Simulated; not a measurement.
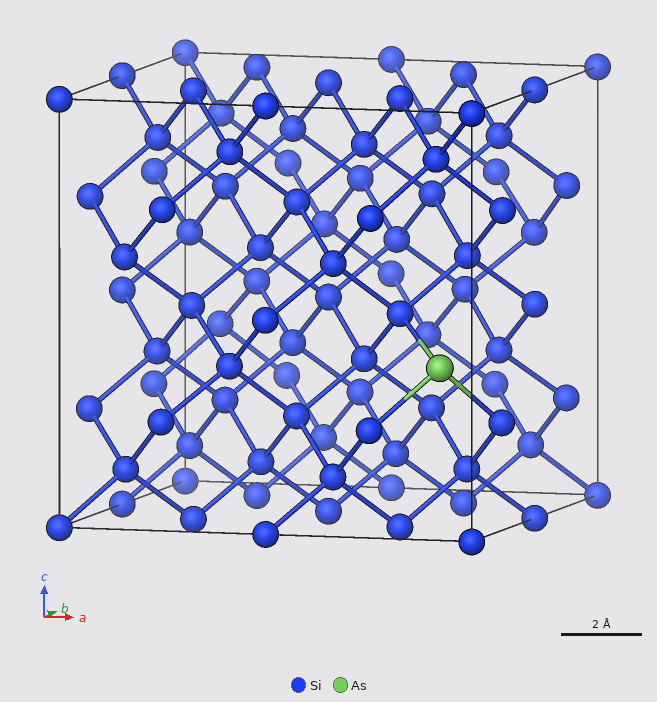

Figure 1. The structure as given in the input (ball-and-stick view of the cell of the calculation, seen slightly off an axis).

Run report: Si₆₂As, nudged elastic band (part 1 of 3)

- system: Si₆₂As (defect cell, 63 atoms in the cell)
- method: DFT PBE-D3(BJ), scalar-relativistic, plane waves, PAW, PAW set soft_1, spin-polarised

One setting was made poor on purpose. It belongs to a series of runs on one base structure; here: band between the two ends.

Input file:
```yaml
crystal:
  lattice:
    - [10.86, 0.0, 0.0]
    - [0.0, 10.86, 0.0]
    - [0.0, 0.0, 10.86]
  atoms:
    - { symbol: Si, position: [0.49983981, 0.00063609, -9.664e-05] }
    - { symbol: Si, position: [0.62425313, 0.12710195, 0.12440894] }
    - { symbol: Si, position: [0.7489634, 0.25125944, -0.00161582] }
    - { symbol: Si, position: [0.87315057, 0.376058, 0.1242213] }
    - { symbol: Si, position: [0.74957614, 0.00424749, 0.24972548] }
    - { symbol: As, position: [0.88824533, 0.11209978, 0.38849061] }
    - { symbol: Si, position: [-0.00038174, 0.00076389, -0.00109359] }
    - { symbol: Si, position: [0.12248605, 0.1253048, 0.12607742] }
    - { symbol: Si, position: [0.24868482, 0.24984614, 6.014e-05] }
    - { symbol: Si, position: [0.37379163, 0.3760426, 0.12452235] }
    - { symbol: Si, position: [0.49969651, 0.50071639, -0.00028815] }
    - { symbol: Si, position: [0.62445595, 0.62652023, 0.12448813] }
    - { symbol: Si, position: [0.7505608, 0.75168563, -0.00017966] }
    - { symbol: Si, position: [0.87483894, 0.87795747, 0.12587372] }
    - { symbol: Si, position: [0.24563169, 0.00127836, 0.25363469] }
    - { symbol: Si, position: [0.37401548, 0.12562663, 0.37498984] }
    - { symbol: Si, position: [0.49814374, 0.25109959, 0.24916359] }
    - { symbol: Si, position: [0.6241895, 0.37595431, 0.37315198] }
    - { symbol: Si, position: [0.74913099, 0.50193256, 0.24915419] }
    - { symbol: Si, position: [0.87477444, 0.62617946, 0.37469266] }
    - { symbol: Si, position: [0.49889375, 0.00082911, 0.49966809] }
    - { symbol: Si, position: [0.62577294, 0.12554484, 0.62269921] }
    - { symbol: Si, position: [0.7494672, 0.25088814, 0.4962232] }
    - { symbol: Si, position: [0.87486624, 0.37463435, 0.62251811] }
    - { symbol: Si, position: [0.75339944, 0.00156298, 0.74577343] }
    - { symbol: Si, position: [0.8747956, 0.12576007, 0.87434341] }
    - { symbol: Si, position: [-0.00029835, 0.50058187, -0.00019647] }
    - { symbol: Si, position: [0.12466941, 0.62675997, 0.12673722] }
    - { symbol: Si, position: [0.2498965, 0.75043721, 0.00077125] }
    - { symbol: Si, position: [0.37342588, 0.87571069, 0.12680452] }
    - { symbol: Si, position: [-0.00409673, 0.25072291, 0.24958828] }
    - { symbol: Si, position: [0.12242941, 0.37433592, 0.37485071] }
    - { symbol: Si, position: [0.2487152, 0.50061837, 0.25076169] }
    - { symbol: Si, position: [0.37498235, 0.6253159, 0.37553802] }
    - { symbol: Si, position: [0.49959674, 0.75149556, 0.25053397] }
    - { symbol: Si, position: [0.62569728, 0.87784387, 0.37485377] }
    - { symbol: Si, position: [0.12223128, 0.11666204, 0.62252974] }
    - { symbol: Si, position: [0.24541017, 0.24696565, 0.49914338] }
    - { symbol: Si, position: [0.37347942, 0.37356249, 0.62462815] }
    - { symbol: Si, position: [0.4997429, 0.5004942, 0.49960989] }
    - { symbol: Si, position: [0.62672258, 0.62677598, 0.62467851] }
    - { symbol: Si, position: [0.75323869, 0.75465903, 0.49874662] }
    - { symbol: Si, position: [0.88332114, 0.87798507, 0.6222673] }
    - { symbol: Si, position: [0.24955566, -0.00071208, 0.74973506] }
    - { symbol: Si, position: [0.37502285, 0.12497598, 0.87542551] }
    - { symbol: Si, position: [0.49952686, 0.24972794, 0.74890124] }
    - { symbol: Si, position: [0.62431641, 0.37592058, 0.87378364] }
    - { symbol: Si, position: [0.7505325, 0.50066264, 0.74883963] }
    - { symbol: Si, position: [0.87530049, 0.62534038, 0.87516178] }
    - { symbol: Si, position: [-0.00117325, 0.75463035, 0.25309569] }
    - { symbol: Si, position: [0.12188904, 0.87799883, 0.38374056] }
    - { symbol: Si, position: [-0.00040869, 0.50136671, 0.4994948] }
    - { symbol: Si, position: [0.12549963, 0.62443575, 0.62539079] }
    - { symbol: Si, position: [0.24943931, 0.75101172, 0.50114869] }
    - { symbol: Si, position: [0.37582573, 0.87504394, 0.62546031] }
    - { symbol: Si, position: [-0.00111792, 0.24717846, 0.74568144] }
    - { symbol: Si, position: [0.12462108, 0.3735679, 0.87359342] }
    - { symbol: Si, position: [0.25000387, 0.49963483, 0.750062] }
    - { symbol: Si, position: [0.37537619, 0.62511527, 0.8753955] }
    - { symbol: Si, position: [0.50067322, 0.75043624, 0.74983462] }
    - { symbol: Si, position: [0.62676875, 0.87561733, 0.87347494] }
    - { symbol: Si, position: [0.00102489, 0.75087222, 0.74930421] }
    - { symbol: Si, position: [0.12537727, 0.87481567, 0.87577932] }
magnetization:
  spin_polarized: true
basis:
  ecutwfc: 420.0
kpoints:
  mp_grid: { grid: [1, 1, 1] }
hamiltonian:
  xc: pbe
  dispersion: d3bj
  pseudopotentials: { kind: paw, paw: { folder: soft_1 } }
scf:
  occupations: { method: fermi_dirac, width: 0.02 }
  lower_state_search: "off"
  max_iter: 77
neb:
  images: 3
  f_tol: 0.05
  max_iterations: 23
  order_check: false
  final_atoms:
    - { symbol: Si, position: [0.49981627, 0.0004686, -0.00018373] }
    - { symbol: Si, position: [0.62546223, 0.12602144, 0.12546223] }
    - { symbol: Si, position: [0.74954815, 0.25045185, -0.00092161] }
    - { symbol: Si, position: [0.87397856, 0.37453777, 0.12546223] }
    - { symbol: Si, position: [0.75262354, 0.00851154, 0.25262354] }
    - { symbol: As, position: [0.98652621, 0.01347379, 0.48652621] }
    - { symbol: Si, position: [0.00013452, -0.00013452, 0.00075781] }
    - { symbol: Si, position: [0.1214096, 0.12432584, 0.12923479] }
    - { symbol: Si, position: [0.24808803, 0.24956973, 0.00127102] }
    - { symbol: Si, position: [0.3739563, 0.37500079, 0.12499921] }
    - { symbol: Si, position: [0.49973512, 0.50026488, -0.00026488] }
    - { symbol: Si, position: [0.62499921, 0.6260437, 0.12499921] }
    - { symbol: Si, position: [0.75043027, 0.75191197, 0.00127102] }
    - { symbol: Si, position: [0.87567416, 0.8785904, 0.12923479] }
    - { symbol: Si, position: [0.24892815, 7.401e-05, 0.25231204] }
    - { symbol: Si, position: [0.3757505, 0.12470838, 0.37529162] }
    - { symbol: Si, position: [0.49907839, 0.25045185, 0.24954815] }
    - { symbol: Si, position: [0.62546223, 0.37453777, 0.37397856] }
    - { symbol: Si, position: [0.74954815, 0.50092161, 0.24954815] }
    - { symbol: Si, position: [0.87529162, 0.6242495, 0.37529162] }
    - { symbol: Si, position: [0.50075781, -0.00013452, 0.50013452] }
    - { symbol: Si, position: [0.62923479, 0.12432584, 0.6214096] }
    - { symbol: Si, position: [0.75262354, 0.24737646, 0.49148846] }
    - { symbol: Si, position: [0.87567416, 0.37076521, 0.6214096] }
    - { symbol: Si, position: [0.75231204, 7.401e-05, 0.74892815] }
    - { symbol: Si, position: [0.87529162, 0.12470838, 0.8757505] }
    - { symbol: Si, position: [-0.0004686, 0.50018373, -0.00018373] }
    - { symbol: Si, position: [0.12425606, 0.62491222, 0.12620351] }
    - { symbol: Si, position: [0.2505122, 0.7494878, 0.00120835] }
    - { symbol: Si, position: [0.37508778, 0.87574394, 0.12620351] }
    - { symbol: Si, position: [-0.00851154, 0.24737646, 0.25262354] }
    - { symbol: Si, position: [0.1214096, 0.37076521, 0.37567416] }
    - { symbol: Si, position: [0.24808803, 0.49872898, 0.25043027] }
    - { symbol: Si, position: [0.37500479, 0.62499521, 0.37523587] }
    - { symbol: Si, position: [0.50127102, 0.75191197, 0.25043027] }
    - { symbol: Si, position: [0.62923479, 0.8785904, 0.37567416] }
    - { symbol: Si, position: [0.12521161, 0.12133582, 0.62521161] }
    - { symbol: Si, position: [0.24892815, 0.24768796, 0.49992599] }
    - { symbol: Si, position: [0.37508778, 0.37379649, 0.62425606] }
    - { symbol: Si, position: [0.49981627, 0.50018373, 0.4995314] }
    - { symbol: Si, position: [0.62620351, 0.62491222, 0.62425606] }
    - { symbol: Si, position: [0.75231204, 0.75107185, 0.49992599] }
    - { symbol: Si, position: [0.87866418, 0.87478839, 0.62521161] }
    - { symbol: Si, position: [0.25053259, -0.00172038, 0.75053259] }
    - { symbol: Si, position: [0.37500479, 0.12476413, 0.87500479] }
    - { symbol: Si, position: [0.50127102, 0.24956973, 0.74808803] }
    - { symbol: Si, position: [0.62499921, 0.37500079, 0.8739563] }
    - { symbol: Si, position: [0.75043027, 0.49872898, 0.74808803] }
    - { symbol: Si, position: [0.87523587, 0.62499521, 0.87500479] }
    - { symbol: Si, position: [-7.401e-05, 0.75107185, 0.25231204] }
    - { symbol: Si, position: [0.12521161, 0.87478839, 0.37866418] }
    - { symbol: Si, position: [0.00013452, 0.49924219, 0.50013452] }
    - { symbol: Si, position: [0.12581081, 0.62342532, 0.62581081] }
    - { symbol: Si, position: [0.25053259, 0.74946741, 0.50172038] }
    - { symbol: Si, position: [0.37657468, 0.87418919, 0.62581081] }
    - { symbol: Si, position: [-7.401e-05, 0.24768796, 0.74892815] }
    - { symbol: Si, position: [0.12425606, 0.37379649, 0.87508778] }
    - { symbol: Si, position: [0.2505122, 0.49879165, 0.7505122] }
    - { symbol: Si, position: [0.37525594, 0.62474406, 0.87525594] }
    - { symbol: Si, position: [0.50120835, 0.7494878, 0.7505122] }
    - { symbol: Si, position: [0.62620351, 0.87574394, 0.87508778] }
    - { symbol: Si, position: [0.00172038, 0.74946741, 0.75053259] }
    - { symbol: Si, position: [0.12581081, 0.87418919, 0.87657468] }
```

Run on 4 threads of Arm Neoverse V1, 24 GiB of memory available, shared host.

Command:
```bash
dft run input.yaml --threads 4 --pin off --max-ram 10240MiB --backend cpu --events-out ev --progress --plain --runs-dir out
```

Log:
```
Warning: neb: disabling space-group detection — the band's intermediate images generally break the endpoint symmetry, so no spatial operation reduces the k-mesh or symmetrises the density, except that a semilocal band can use its path's symmetry ahead of convergence; time reversal is kept, so that k and −k are solved as one point where they differ and the mesh holds both, and exact exchange and, on two spinor components, a DFT+U term hold to it where the run has them: on two components no moment then forms, and a state that bears one, which a typed moment (crystal.atoms[].spin; refused beside efield: under a hybrid functional) reaches, can lie lower, under hf by electronvolts; crystal.symmetry.detect: false (a key that needs symmetry detection or time reversal refuses this as the deck is read) with time_reversal: false beside it drops time reversal too
Engine: dft, aarch64-unknown-linux-gnu
Pseudopotentials: kind: paw
Pseudopotential: Si, paw, valence charge 4, recommended cutoff 420 eV (normal), [file]
Pseudopotential: As, paw, valence charge 15, recommended cutoff 420 eV (normal), [file]
Functional definition: PBE
  parameter kappa = 0.804
  parameter beta = 0.06672455060314922
  exchange = pbe_x(kappa = kappa, mu = beta*pi^2/3)
  correlation = pbe_c(beta = beta)
parallel-image band execution: 3 concurrent image workers
NEB image 0
Crystal: 63 atoms, lattice volume = 1280.824 Å³
Basis set: ecut = 420 eV, 25173 PW (Γ), exchange–correlation on 150×150×150 points (8 copies of the dense FFT grid, shifted against one another)
Bands: 195, of which v1, the nominal top of the filled ones, is band 132 counted from 1 (131 counted from 0)
Symmetry: 1 space group operations
k-points: 1
Non-local potential: Si, projectors of the file, l = 0: 2, l = 1: 2, l = 2: 1
Non-local potential: As, projectors of the file, l = 0: 2, l = 1: 2, l = 2: 3, l = 3: 1
PAW form: soft (Blöchl's): semilocal exchange-correlation on the pseudo side does not see the compensation charge
PAW one-centre angular grid: Si, 110 points (default); XC on 64 Gauss nodes
PAW one-centre angular grid: As, 590 points (default); XC on 64 Gauss nodes
Initial density: superposition of atomic densities (chi_scale 0.1, normalization cell, long waves kept (reshape's long-wave potential 0.15 eV rms))
Initial wavefunctions: pseudopotential atomic-orbital guess
Functional: x = pbe(κ = 0.804, μ = 0.2195149727645171), c = pbe(β = 0.06672455060314922)
SCF iter   1: F=—  HF=-44294.875737 eV  |F-HF|=—  |Δ(HF+E_count)|=         —  Δρ=2.40e-2 (↑2.40e-2 ↓2.40e-2)  dr2=3.54e1  dr2_m=0.00e0  M=0.000 μB ∫|m|=0.000 μB  β_m=0.30  ethr=3.10e-3  ⟨swp⟩=7.0  Hψ=1018  notcnv=0  defer=27
preconditioner: auto → Resta (q_TF=auto, 2.096 Å⁻¹)  ε∞=5.2  [insulator: Δε(μ)=0.291 eV  Ē_g=8.037 eV  σ=0.020 eV  W_gap=0.76  n_scr=202 (ndim 8)  ℏωp=16.5 eV  f_vac=0.000  D(μ)=39.45/eV (n_scr^D=256)  ε∞_Penn≈5.2]
spin=Collinear: Resta preconditioning applied to the charge; magnetization (m = ρ↑ − ρ↓) channel mixes plain (no charge-response kernel on spin).
SCF iter   2: F=—  HF=-44291.030206 eV  |F-HF|=—  |Δ(HF+E_count)|=    3.85e0  Δρ=1.78e-2 (↑1.78e-2 ↓1.78e-2)  dr2=1.65e1  dr2_m=0.00e0  M=0.000 μB ∫|m|=0.000 μB  β_m=0.65  ethr=3.10e-3  ⟨swp⟩=3.0  Hψ=252  notcnv=0  defer=37
SCF iter   3: F=—  HF=-44287.707581 eV  |F-HF|=—  |Δ(HF+E_count)|=    3.32e0  Δρ=4.01e-3 (↑4.01e-3 ↓4.01e-3)  dr2=3.67e0  dr2_m=0.00e0  M=0.000 μB ∫|m|=0.000 μB  β_m=0.61  ethr=3.10e-3  ⟨swp⟩=3.0  Hψ=246  notcnv=0  defer=37
SCF iter   4: F=—  HF=-44287.330726 eV  |F-HF|=—  |Δ(HF+E_count)|=   3.77e-1  Δρ=1.09e-3 (↑1.09e-3 ↓1.09e-3)  dr2=9.82e-2  dr2_m=0.00e0  M=0.000 μB ∫|m|=0.000 μB  β_m=0.71  ethr=1.40e-3  ⟨swp⟩=3.0  Hψ=259  notcnv=0  defer=46
SCF iter   5: F=—  HF=-44287.391680 eV  |F-HF|=—  |Δ(HF+E_count)|=   6.10e-2  Δρ=5.43e-4 (↑5.43e-4 ↓5.43e-4)  dr2=1.85e-2  dr2_m=0.00e0  M=0.000 μB ∫|m|=0.000 μB  β_m=0.86  ethr=3.74e-5  ⟨swp⟩=2.0  Hψ=236  notcnv=0  defer=46
SCF iter   6: F=—  HF=-44287.413789 eV  |F-HF|=—  |Δ(HF+E_count)|=   2.21e-2  Δρ=2.08e-4 (↑2.08e-4 ↓2.08e-4)  dr2=8.61e-3  dr2_m=0.00e0  M=0.000 μB ∫|m|=0.000 μB  β_m=0.75  ethr=7.04e-6  ⟨swp⟩=2.0  Hψ=298  notcnv=0  defer=46
SCF iter   7: F=—  HF=-44287.413738 eV  |F-HF|=—  |Δ(HF+E_count)|=   5.11e-5  Δρ=1.23e-4 (↑1.23e-4 ↓1.23e-4)  dr2=2.99e-3  dr2_m=0.00e0  M=0.000 μB ∫|m|=0.000 μB  β_m=0.66  ethr=3.27e-6  ⟨swp⟩=2.0  Hψ=282  notcnv=0  defer=46
SCF iter   8: F=—  HF=-44287.413707 eV  |F-HF|=—  |Δ(HF+E_count)|=   3.04e-5  Δρ=3.26e-5 (↑3.26e-5 ↓3.26e-5)  dr2=1.50e-4  dr2_m=0.00e0  M=0.000 μB ∫|m|=0.000 μB  β_m=0.72  ethr=1.14e-6  ⟨swp⟩=1.0  Hψ=149  notcnv=0  defer=46
SCF iter   9: F=—  HF=-44287.413796 eV  |F-HF|=—  |Δ(HF+E_count)|=   8.84e-5  Δρ=9.84e-6 (↑9.84e-6 ↓9.84e-6)  dr2=1.04e-5  dr2_m=0.00e0  M=0.000 μB ∫|m|=0.000 μB  β_m=0.68  ethr=5.71e-8  ⟨swp⟩=2.0  Hψ=282  notcnv=0  defer=46
SCF iter  10: F=—  HF=-44287.413196 eV  |F-HF|=—  |Δ(HF+E_count)|=   6.00e-4  Δρ=3.05e-6 (↑3.05e-6 ↓3.05e-6)  dr2=5.62e-7  dr2_m=0.00e0  M=0.000 μB ∫|m|=0.000 μB  β_m=0.80  ethr=3.97e-9  ⟨swp⟩=2.0  Hψ=328  notcnv=0  defer=46
SCF iter  11: F=—  HF=-44287.413196 eV  |F-HF|=—  |Δ(HF+E_count)|=   8.45e-7  Δρ=1.21e-6 (↑1.21e-6 ↓1.21e-6)  dr2=2.44e-7  dr2_m=0.00e0  M=0.000 μB ∫|m|=0.000 μB  β_m=0.75  ethr=3.80e-11  ⟨swp⟩=5.0  Hψ=556  notcnv=0
SCF iter  12: F=—  HF=-44287.413196 eV  |F-HF|=—  |Δ(HF+E_count)|=   3.97e-8  Δρ=1.03e-6 (↑1.03e-6 ↓1.03e-6)  dr2=2.22e-7  dr2_m=0.00e0  M=0.000 μB ∫|m|=0.000 μB  β_m=0.58  ethr=9.28e-11  ⟨swp⟩=2.0  Hψ=225  notcnv=0  defer=46
SCF iter  13: F=-44287.413196 eV  HF=-44287.413196 eV  |F-HF|=1.84e-8  |Δ(HF+E_count)|=   1.18e-8  Δρ=3.72e-7 (↑3.72e-7 ↓3.72e-7)  dr2=2.60e-8  dr2_m=0.00e0  M=0.000 μB ∫|m|=0.000 μB  ethr=3.80e-11  ⟨swp⟩=2.0  Hψ=452  notcnv=0
SCF 1 converged in 13 iterations: F = -44287.413196 eV  dr2 = 2.60e-8
  greatest PAW one-centre occupation: 0.999 electrons in one spin orbital (limit 2), on the As atom at site 5 (counted from 0), in its partial waves of l = 2
NSCF: frozen V_eff on 1 k-points
NEB image 4
SCF iter   1: F=—  HF=-44294.871068 eV  |F-HF|=—  |Δ(HF+E_count)|=         —  Δρ=2.40e-2 (↑2.40e-2 ↓2.40e-2)  dr2=3.54e1  dr2_m=0.00e0  M=0.000 μB ∫|m|=0.000 μB  β_m=0.30  ethr=3.10e-3  ⟨swp⟩=7.0  Hψ=1018  notcnv=0  defer=27
preconditioner: auto → Resta (q_TF=auto, 2.096 Å⁻¹)  ε∞=5.2  [insulator: Δε(μ)=0.293 eV  Ē_g=8.037 eV  σ=0.020 eV  W_gap=0.77  n_scr=202 (ndim 8)  ℏωp=16.5 eV  f_vac=0.000  D(μ)=39.64/eV (n_scr^D=256)  ε∞_Penn≈5.2]
spin=Collinear: Resta preconditioning applied to the charge; magnetization (m = ρ↑ − ρ↓) channel mixes plain (no charge-response kernel on spin).
SCF iter   2: F=—  HF=-44291.030665 eV  |F-HF|=—  |Δ(HF+E_count)|=    3.84e0  Δρ=1.78e-2 (↑1.78e-2 ↓1.78e-2)  dr2=1.65e1  dr2_m=0.00e0  M=0.000 μB ∫|m|=0.000 μB  β_m=0.65  ethr=3.10e-3  ⟨swp⟩=3.0  Hψ=252  notcnv=0  defer=37
SCF iter   3: F=—  HF=-44287.715780 eV  |F-HF|=—  |Δ(HF+E_count)|=    3.31e0  Δρ=4.04e-3 (↑4.04e-3 ↓4.04e-3)  dr2=3.77e0  dr2_m=0.00e0  M=0.000 μB ∫|m|=0.000 μB  β_m=0.61  ethr=3.10e-3  ⟨swp⟩=3.0  Hψ=246  notcnv=0  defer=37
SCF iter   4: F=—  HF=-44287.329815 eV  |F-HF|=—  |Δ(HF+E_count)|=   3.86e-1  Δρ=1.09e-3 (↑1.09e-3 ↓1.09e-3)  dr2=9.99e-2  dr2_m=0.00e0  M=0.000 μB ∫|m|=0.000 μB  β_m=0.71  ethr=1.43e-3  ⟨swp⟩=3.0  Hψ=259  notcnv=0  defer=46
SCF iter   5: F=—  HF=-44287.390516 eV  |F-HF|=—  |Δ(HF+E_count)|=   6.07e-2  Δρ=5.48e-4 (↑5.48e-4 ↓5.48e-4)  dr2=1.85e-2  dr2_m=0.00e0  M=0.000 μB ∫|m|=0.000 μB  β_m=0.85  ethr=3.80e-5  ⟨swp⟩=2.0  Hψ=236  notcnv=0  defer=46
SCF iter   6: F=—  HF=-44287.412656 eV  |F-HF|=—  |Δ(HF+E_count)|=   2.21e-2  Δρ=1.10e-4 (↑1.10e-4 ↓1.10e-4)  dr2=1.52e-3  dr2_m=0.00e0  M=0.000 μB ∫|m|=0.000 μB  β_m=0.81  ethr=7.02e-6  ⟨swp⟩=2.0  Hψ=298  notcnv=0  defer=46
SCF iter   7: F=—  HF=-44287.413211 eV  |F-HF|=—  |Δ(HF+E_count)|=   5.56e-4  Δρ=8.93e-5 (↑8.93e-5 ↓8.93e-5)  dr2=1.63e-3  dr2_m=0.00e0  M=0.000 μB ∫|m|=0.000 μB  β_m=0.70  ethr=5.80e-7  ⟨swp⟩=2.0  Hψ=282  notcnv=0  defer=46
SCF iter   8: F=—  HF=-44287.413186 eV  |F-HF|=—  |Δ(HF+E_count)|=   2.50e-5  Δρ=2.40e-5 (↑2.40e-5 ↓2.40e-5)  dr2=7.80e-5  dr2_m=0.00e0  M=0.000 μB ∫|m|=0.000 μB  β_m=0.66  ethr=5.80e-7  ⟨swp⟩=2.0  Hψ=150  notcnv=0  defer=46
SCF iter   9: F=—  HF=-44287.412565 eV  |F-HF|=—  |Δ(HF+E_count)|=   6.21e-4  Δρ=8.68e-6 (↑8.68e-6 ↓8.68e-6)  dr2=5.68e-6  dr2_m=0.00e0  M=0.000 μB ∫|m|=0.000 μB  β_m=0.66  ethr=2.97e-8  ⟨swp⟩=2.0  Hψ=328  notcnv=0  defer=46
SCF iter  10: F=—  HF=-44287.412571 eV  |F-HF|=—  |Δ(HF+E_count)|=   5.85e-6  Δρ=3.36e-6 (↑3.36e-6 ↓3.36e-6)  dr2=7.26e-7  dr2_m=0.00e0  M=0.000 μB ∫|m|=0.000 μB  β_m=0.79  ethr=2.16e-9  ⟨swp⟩=2.0  Hψ=282  notcnv=0  defer=46
SCF iter  11: F=-44287.412572 eV  HF=-44287.412572 eV  |F-HF|=2.99e-8  |Δ(HF+E_count)|=   1.13e-6  Δρ=8.35e-7 (↑8.35e-7 ↓8.35e-7)  dr2=6.09e-8  dr2_m=0.00e0  M=0.000 μB ∫|m|=0.000 μB  ethr=3.80e-11  ⟨swp⟩=3.0  Hψ=646  notcnv=0
SCF 2 converged in 11 iterations: F = -44287.412572 eV  dr2 = 6.09e-8
NSCF: frozen V_eff on 1 k-points
[...]
NEB end point (image 0): max|allowed force component| = 1.986e-2 eV/Å (the criterion of neb.relax_end_points is 1.000e-2)
NEB end point (image 4): max|allowed force component| = 4.310e-2 eV/Å (the criterion of neb.relax_end_points is 1.000e-2)
NEB image 1
preconditioner: auto → Resta (q_TF=auto, 2.096 Å⁻¹)  ε∞=5.3  [insulator: Δε(μ)=0.402 eV  Ē_g=8.005 eV  σ=0.020 eV  W_gap=0.78  n_scr=202 (ndim 8)  ℏωp=16.5 eV  f_vac=0.000  D(μ)=40.34/eV (n_scr^D=304)  ε∞_Penn≈5.3]
spin=Collinear: Resta preconditioning applied to the charge; magnetization (m = ρ↑ − ρ↓) channel mixes plain (no charge-response kernel on spin).
```
